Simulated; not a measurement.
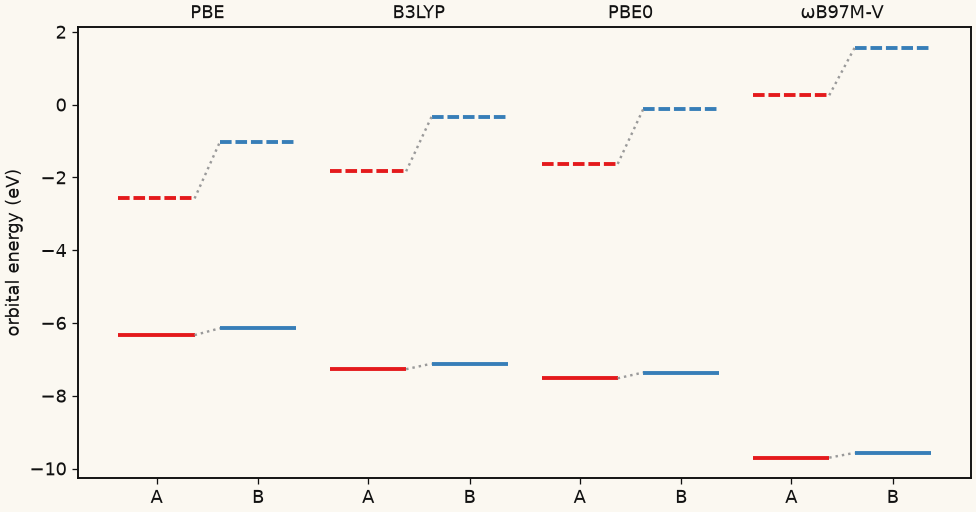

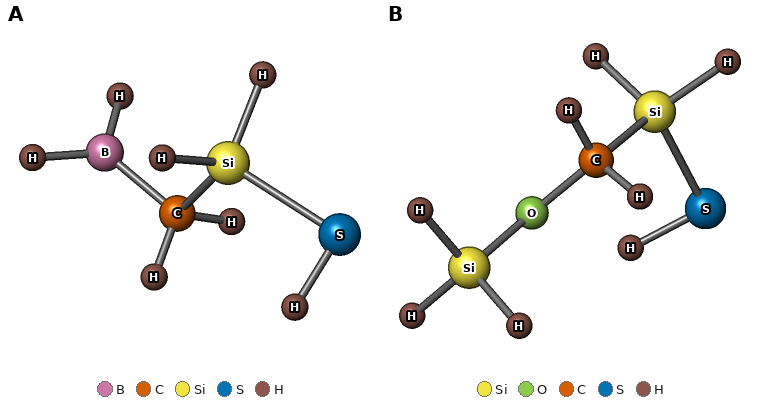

One change: A, CH₇BSSi (SMILES BC[SiH2]S), becomes B, CH₈OSSi₂ (SMILES [SiH3]OC[SiH2]S). BH₂ on C is replaced by SiH₃O (bound through O). HOMO (solid) and LUMO (dashed) computed in def2-TZVPP at PBE0-D4/def2-TZVP geometries, both minima by their frequencies, gas phase. Empty levels above zero depend strongly on the basis.

What does the change do to HOMO and LUMO?

Answer. PBE: the HOMO rises by 0.19 eV, the LUMO rises by 1.56 eV, and the separation goes from 3.76 to 5.13 eV. B3LYP: the HOMO rises by 0.15 eV, the LUMO rises by 1.50 eV, and the separation goes from 5.44 to 6.78 eV. PBE0: the HOMO rises by 0.16 eV, the LUMO rises by 1.50 eV, and the separation goes from 5.89 to 7.23 eV. ωB97M-V: the HOMO rises by 0.13 eV, the LUMO rises by 1.31 eV, and the separation goes from 9.96 to 11.13 eV.

Do the functionals agree on the effect?

Answer. They agree on the direction for both levels; the HOMO shift lies between 0.13 and 0.19 eV and the LUMO shift between 1.31 and 1.56 eV, while the separations themselves differ by up to 6.2 eV between functionals.

Caveats: one conformer of each flexible molecule.
